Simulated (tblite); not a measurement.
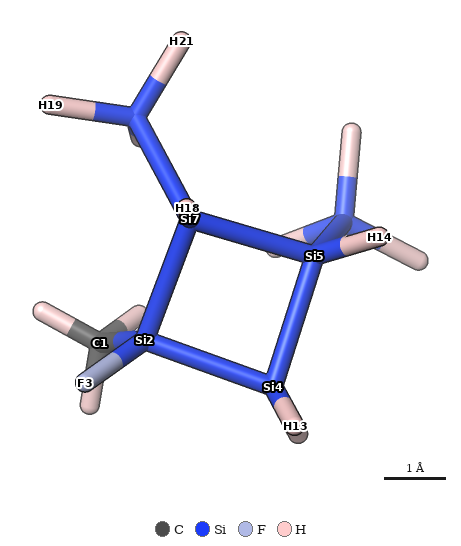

Figure 1. The input geometry (stick view, seen at a tilt; atoms are numbered from 1 in the order of the input). Bond lengths as drawn: C–H 1.09 to 1.10 Å, C–Si 1.84 Å, F–Si 1.60 Å, H–Si 1.47 to 1.50 Å and Si–Si 2.25 to 2.28 Å.

Geometry relaxation, with input and output: CH₁₃FSi₆

CH₁₃FSi₆, computed with GFN2-xTB geometry optimisation, gas phase (tblite 0.8.0).

Input file:
```
{"job": {"xc": "GFN2-xTB", "basis": "xTB", "kind": "relax"}, "charge": 0, "multiplicity": 1}
C      1.843000    -1.410100     0.809300
Si     1.640900    -0.428300    -0.728500
F      3.065200    -0.234100    -1.436400
Si     0.021800    -1.216800    -2.110200
Si    -1.372200     0.361500    -1.231300
Si    -2.601300    -0.552200     0.428900
Si     0.463800     1.482700    -0.523800
Si     0.349700     2.176000     1.623700
H      0.889700    -1.572800     1.330300
H      2.504200    -0.916300     1.523500
H      2.255300    -2.397400     0.601600
H     -0.422000    -2.616500    -1.800500
H      0.285900    -0.996300    -3.537300
H     -2.155300     1.101200    -2.269600
H     -3.262300     0.528000     1.219000
H     -3.623600    -1.480300    -0.092700
H     -1.685100    -1.295900     1.338100
H      0.868700     2.526600    -1.495900
H      1.647500     2.708800     2.089200
H     -0.021700     1.023900     2.489300
H     -0.701200     3.225200     1.772800
```

The first line tells a small driver script what to run in tblite; the rest is the geometry in Å.

Machine: 1 CPU thread, shared host.

Run as:
```bash
OMP_NUM_THREADS=1 python <driver script> task.json out
```

Log:
```
step      E/eV     max force
  0    -648.15277    1.783
  1    -648.33638    0.918
  2    -648.43337    0.564
  3    -648.46824    0.543
  4    -648.53501    0.461
  5    -648.57729    0.488
  6    -648.62291    0.468
  7    -648.65437    0.356
  8    -648.67903    0.331
  9    -648.69661    0.258
 10    -648.71068    0.296
 11    -648.72344    0.337
 12    -648.73205    0.237
 13    -648.73647    0.109
 14    -648.73977    0.130
 15    -648.74381    0.165
 16    -648.74894    0.201
 17    -648.75351    0.172
 18    -648.75590    0.105
 19    -648.75690    0.064
 20    -648.75759    0.073
 21    -648.75842    0.076
 22    -648.75946    0.105
 23    -648.76071    0.115
 24    -648.76211    0.115
 25    -648.76358    0.101
 26    -648.76504    0.097
 27    -648.76637    0.101
 28    -648.76740    0.085
 29    -648.76818    0.071
 30    -648.76894    0.069
 31    -648.76981    0.083
 32    -648.77070    0.102
 33    -648.77141    0.088
 34    -648.77190    0.060
 35    -648.77230    0.053
 36    -648.77274    0.064
 37    -648.77319    0.059
 38    -648.77361    0.051
 39    -648.77408    0.055
 40    -648.77477    0.069
 41    -648.77569    0.082
 42    -648.77658    0.073
 43    -648.77717    0.045
 44    -648.77758    0.050
 45    -648.77815    0.073
 46    -648.77917    0.089
 47    -648.78069    0.102
 48    -648.78226    0.103
 49    -648.78344    0.085
 50    -648.78445    0.081
 51    -648.78561    0.101
 52    -648.78712    0.101
 53    -648.78871    0.111
 54    -648.78994    0.107
 55    -648.79080    0.089
 56    -648.79162    0.079
 57    -648.79248    0.076
 58    -648.79320    0.065
 59    -648.79372    0.048
 60    -648.79412    0.043
 61    -648.79456    0.051
 62    -648.79516    0.079
 63    -648.79585    0.090
 64    -648.79644    0.069
 65    -648.79681    0.033
 66    -648.79681    0.033
 67    -648.79693    0.028
 68    -648.79725    0.026
 69    -648.79736    0.031
 70    -648.79770    0.045
 71    -648.79788    0.043
 72    -648.79806    0.027
 73    -648.79818    0.025
 74    -648.79829    0.031
 75    -648.79840    0.048
 76    -648.79858    0.060
 77    -648.79884    0.060
 78    -648.79915    0.041
 79    -648.79939    0.030
 80    -648.79955    0.032
 81    -648.79969    0.035
 82    -648.79992    0.043
 83    -648.80028    0.045
 84    -648.80069    0.045
 85    -648.80102    0.036
 86    -648.80127    0.030
 87    -648.80151    0.036
 88    -648.80179    0.037
 89    -648.80205    0.044
 90    -648.80230    0.037
 91    -648.80255    0.041
 92    -648.80286    0.041
 93    -648.80314    0.037
 94    -648.80335    0.028
 95    -648.80351    0.029
 96    -648.80367    0.037
 97    -648.80389    0.041
 98    -648.80412    0.036
 99    -648.80433    0.036
100    -648.80453    0.040
101    -648.80474    0.051
102    -648.80494    0.048
103    -648.80510    0.028
104    -648.80521    0.024
105    -648.80531    0.030
106    -648.80545    0.045
107    -648.80563    0.049
108    -648.80579    0.034
109    -648.80591    0.029
110    -648.80601    0.031
111    -648.80613    0.037
112    -648.80632    0.049
113    -648.80656    0.050
114    -648.80685    0.042
115    -648.80715    0.037
116    -648.80748    0.042
117    -648.80787    0.068
118    -648.80835    0.093
119    -648.80888    0.090
120    -648.80943    0.058
121    -648.80995    0.055
122    -648.81037    0.053
123    -648.81071    0.057
124    -648.81107    0.050
125    -648.81152    0.055
126    -648.81203    0.055
127    -648.81250    0.055
128    -648.81287    0.045
129    -648.81318    0.036
130    -648.81347    0.044
131    -648.81379    0.055
132    -648.81407    0.043
133    -648.81435    0.031
134    -648.81451    0.035
135    -648.81497    0.053
136    -648.81541    0.057
137    -648.81586    0.046
138    -648.81620    0.054
139    -648.81652    0.042
140    -648.81683    0.047
141    -648.81711    0.041
142    -648.81739    0.050
143    -648.81771    0.063
144    -648.81813    0.064
145    -648.81862    0.076
146    -648.81901    0.061
147    -648.81927    0.037
148    -648.81950    0.037
149    -648.81971    0.050
150    -648.81993    0.043
151    -648.82013    0.032
152    -648.82032    0.037
153    -648.82055    0.047
154    -648.82077    0.046
155    -648.82093    0.030
156    -648.82102    0.023
157    -648.82108    0.024
158    -648.82116    0.024
159    -648.82126    0.027
160    -648.82136    0.022
161    -648.82144    0.023
162    -648.82151    0.018
163    -648.82157    0.019
164    -648.82163    0.016
165    -648.82168    0.016
166    -648.82172    0.014
167    -648.82175    0.014
168    -648.82179    0.014
169    -648.82183    0.021
170    -648.82188    0.022
171    -648.82193    0.020
172    -648.82198    0.018
173    -648.82203    0.015
174    -648.82208    0.017
175    -648.82213    0.019
176    -648.82221    0.023
177    -648.82229    0.025
178    -648.82236    0.017
179    -648.82241    0.019
180    -648.82246    0.019
181    -648.82251    0.019
182    -648.82257    0.016
183    -648.82261    0.015
184    -648.82265    0.017
185    -648.82269    0.018
186    -648.82274    0.019
187    -648.82280    0.018
188    -648.82286    0.018
189    -648.82291    0.018
190    -648.82296    0.019
191    -648.82301    0.017
192    -648.82307    0.019
193    -648.82312    0.019
194    -648.82316    0.016
195    -648.82321    0.016
196    -648.82326    0.019
197    -648.82330    0.016
198    -648.82334    0.013
199    -648.82337    0.012
200    -648.82339    0.018
201    -648.82342    0.017
202    -648.82345    0.016
203    -648.82347    0.015
204    -648.82348    0.012
205    -648.82350    0.012
206    -648.82351    0.010
207    -648.82353    0.013
208    -648.82354    0.013
209    -648.82355    0.010
210    -648.82356    0.008
211    -648.82357    0.006
212    -648.82358    0.006
213    -648.82358    0.006
214    -648.82359    0.007
215    -648.82360    0.006
216    -648.82360    0.005
217    -648.82361    0.004
218    -648.82361    0.004
219    -648.82361    0.005
220    -648.82362    0.006
221    -648.82362    0.006
222    -648.82363    0.005
223    -648.82363    0.006
224    -648.82364    0.006
225    -648.82364    0.005
226    -648.82364    0.005
227    -648.82365    0.004
228    -648.82365    0.004
```

Trajectory as extended XYZ (Å, eV, eV/Å), 5 of the 12 frames kept, from step=0 to step=228:
```
21
Properties=species:S:1:pos:R:3:forces:R:3 step=0 energy=-648.15277
C     1.8430   -1.4101    0.8093    0.1370  -0.7940   1.4040
Si    1.6409   -0.4283   -0.7285    0.2930  -0.0100  -0.9030
F     3.0652   -0.2341   -1.4364    0.8380  -0.0240  -0.1960
Si    0.0218   -1.2168   -2.1102   -0.2220  -1.5210  -0.7760
Si   -1.3722    0.3615   -1.2313   -1.2890   0.4270  -1.1500
Si   -2.6013   -0.5522    0.4289   -0.6600  -0.0030   0.7270
Si    0.4638    1.4827   -0.5238    0.4700   1.7040   0.2350
Si    0.3497    2.1760    1.6237   -0.1950   0.6380   0.8180
H     0.8897   -1.5728    1.3303    0.2720   0.1060  -0.2590
H     2.5042   -0.9163    1.5235   -0.0050  -0.1220  -0.0430
H     2.2553   -2.3974    0.6016    0.0400   0.0590   0.0890
H    -0.4220   -2.6165   -1.8005    0.1640   0.3460  -0.4030
H     0.2859   -0.9963   -3.5373   -0.0270  -0.3020   0.0470
H    -2.1553    1.1012   -2.2696    0.0180  -0.1910   0.3130
H    -3.2623    0.5280    1.2190    0.1360  -0.4810  -0.1460
H    -3.6236   -1.4803   -0.0927    0.1570   0.1330   0.2450
H    -1.6851   -1.2959    1.3381   -0.3250   0.1490  -0.1980
H     0.8687    2.5266   -1.4959    0.0070  -0.0670   0.1670
H     1.6475    2.7088    2.0892   -0.2900  -0.0600   0.0780
H    -0.0217    1.0239    2.4893    0.1010   0.3430  -0.1630
H    -0.7012    3.2252    1.7728    0.3800  -0.3290   0.1130
21
Properties=species:S:1:pos:R:3:forces:R:3 step=62 energy=-648.79516
C     2.1741   -1.5392    0.7050   -0.0010   0.0070  -0.0010
Si    1.7333   -0.4783   -0.8113    0.0340  -0.0320   0.0110
F     3.1913   -0.2303   -1.5122   -0.0280   0.0030  -0.0130
Si    0.0268   -1.3706   -2.1610    0.0140   0.0100   0.0180
Si   -1.4341    0.2666   -1.2337    0.0530  -0.0150  -0.0560
Si   -2.9470   -0.4642    0.3538    0.0040  -0.0260   0.0420
Si    0.4491    1.4475   -0.3166    0.0010  -0.0120  -0.0020
Si    0.3436    2.3892    1.7913   -0.0100  -0.0020   0.0370
H     1.2778   -1.7631    1.2764    0.0190  -0.0060  -0.0010
H     2.8693   -1.0306    1.3676   -0.0040   0.0070  -0.0060
H     2.6295   -2.4847    0.4218   -0.0140   0.0230  -0.0080
H    -0.3028   -2.7897   -1.9556   -0.0260   0.0160   0.0080
H     0.2417   -1.2918   -3.6125   -0.0050  -0.0050   0.0260
H    -2.1724    1.0224   -2.2661   -0.0320   0.0020  -0.0090
H    -3.6062    0.6151    1.0898   -0.0140   0.0250  -0.0040
H    -4.0116   -1.3351   -0.1430   -0.0120  -0.0050  -0.0230
H    -2.2128   -1.2477    1.3552    0.0000  -0.0020  -0.0080
H     0.8347    2.5258   -1.2550    0.0100   0.0100  -0.0070
H     1.6107    2.9503    2.2704   -0.0010  -0.0100   0.0110
H    -0.0579    1.3580    2.7575    0.0110   0.0280  -0.0270
H    -0.6460    3.4675    1.8775    0.0000  -0.0140   0.0120
21
Properties=species:S:1:pos:R:3:forces:R:3 step=124 energy=-648.81107
C     2.3777   -1.4326    0.6741   -0.0040   0.0110  -0.0230
Si    1.7433   -0.4775   -0.8452    0.0120   0.0080   0.0380
F     3.0979   -0.2170   -1.7258   -0.0110  -0.0080   0.0200
Si   -0.0326   -1.4521   -2.0355    0.0010   0.0270   0.0110
Si   -1.4288    0.3034   -1.2613   -0.0010   0.0150   0.0090
Si   -3.0534   -0.3513    0.2511   -0.0100   0.0100   0.0000
Si    0.4667    1.4549   -0.3208   -0.0080  -0.0390  -0.0310
Si    0.3209    2.2359    1.8532    0.0020  -0.0070  -0.0260
H     1.5460   -1.6938    1.3232    0.0310   0.0080  -0.0140
H     3.0790   -0.8409    1.2580   -0.0130  -0.0230  -0.0190
H     2.8798   -2.3555    0.3948   -0.0060   0.0260   0.0000
H    -0.4265   -2.7981   -1.5913    0.0040  -0.0020  -0.0180
H     0.1054   -1.5992   -3.4888    0.0260  -0.0200   0.0090
H    -2.0955    1.0514   -2.3486   -0.0080  -0.0130   0.0010
H    -3.7227    0.7589    0.9299   -0.0070   0.0140   0.0080
H    -4.1125   -1.1840   -0.3205   -0.0110  -0.0010  -0.0060
H    -2.4199   -1.1594    1.2988    0.0050   0.0060   0.0010
H     0.8680    2.5925   -1.1817   -0.0090  -0.0240   0.0240
H     1.5756    2.7498    2.4084    0.0060   0.0110   0.0080
H    -0.0994    1.1348    2.7258   -0.0020  -0.0120  -0.0030
H    -0.6777    3.2967    2.0017    0.0030   0.0120   0.0130
21
Properties=species:S:1:pos:R:3:forces:R:3 step=165 energy=-648.82168
C     2.6338   -1.3110    0.6042    0.0040   0.0020  -0.0090
Si    1.7562   -0.4580   -0.8499   -0.0150  -0.0030  -0.0050
F     2.9844   -0.1341   -1.8816    0.0000  -0.0050   0.0010
Si   -0.0464   -1.5622   -1.8784    0.0060   0.0050   0.0060
Si   -1.4533    0.2534   -1.2718   -0.0080  -0.0050   0.0000
Si   -3.2331   -0.1568    0.1496   -0.0030   0.0040  -0.0070
Si    0.4164    1.4216   -0.3103    0.0020  -0.0060   0.0000
Si    0.2783    2.0255    1.9181    0.0000  -0.0020   0.0070
H     1.9159   -1.5858    1.3712    0.0060  -0.0040  -0.0070
H     3.3731   -0.6603    1.0634    0.0060   0.0030   0.0000
H     3.1464   -2.2160    0.2895   -0.0010  -0.0060   0.0060
H    -0.4173   -2.8507   -1.2722    0.0030   0.0020  -0.0020
H     0.0779   -1.8943   -3.3023    0.0010  -0.0010  -0.0010
H    -2.0034    0.9297   -2.4673    0.0030   0.0040  -0.0010
H    -3.8255    1.0648    0.6994   -0.0040  -0.0010   0.0030
H    -4.3332   -0.9156   -0.4483    0.0000  -0.0010  -0.0030
H    -2.7590   -0.9437    1.2916    0.0010  -0.0030   0.0050
H     0.7833    2.6259   -1.0853    0.0060   0.0030  -0.0050
H     1.5428    2.4692    2.5114   -0.0030   0.0050   0.0030
H    -0.1415    0.8406    2.6752   -0.0030   0.0050   0.0110
H    -0.7047    3.0745    2.1933   -0.0010   0.0030  -0.0020
21
Properties=species:S:1:pos:R:3:forces:R:3 step=228 energy=-648.82365
C     2.7187   -1.3351    0.5654   -0.0010   0.0000  -0.0010
Si    1.7553   -0.4778   -0.8310    0.0000   0.0040   0.0000
F     2.9330   -0.1214   -1.9101    0.0010   0.0000   0.0000
Si   -0.0591   -1.5766   -1.8420   -0.0010   0.0010  -0.0010
Si   -1.4547    0.2516   -1.2492    0.0020   0.0000   0.0010
Si   -3.2792   -0.1381    0.1197    0.0000  -0.0010   0.0000
Si    0.4185    1.3986   -0.2661    0.0020   0.0030   0.0010
Si    0.2533    2.0427    1.9500    0.0010   0.0000  -0.0040
H     2.0493   -1.6196    1.3713    0.0000   0.0000   0.0010
H     3.4811   -0.6827    0.9832   -0.0020  -0.0010   0.0000
H     3.2164   -2.2358    0.2159    0.0000   0.0000  -0.0020
H    -0.4324   -2.8569   -1.2206   -0.0010  -0.0020   0.0010
H     0.0566   -1.9243   -3.2629    0.0020  -0.0030   0.0000
H    -1.9637    0.9408   -2.4559    0.0000   0.0000   0.0000
H    -3.8806    1.0865    0.6529    0.0000   0.0010   0.0000
H    -4.3651   -0.8871   -0.5158   -0.0010  -0.0010   0.0000
H    -2.8487   -0.9302    1.2757    0.0000   0.0000   0.0000
H     0.8026    2.5951   -1.0468   -0.0010  -0.0010   0.0010
H     1.5039    2.5124    2.5523    0.0010   0.0010   0.0010
H    -0.1745    0.8805    2.7366    0.0000  -0.0020   0.0030
H    -0.7398    3.0943    2.1767    0.0000   0.0010   0.0000
```

Key numbers:

| quantity | value |
| --- | --- |
| outcome | converged |
| total energy | −648.8236 eV |
| wall time | 3.5 s |
| peak memory | 1.4 GiB |

Hardware used: one thread of Intel Xeon Platinum 8581C. The machine was shared with other jobs.
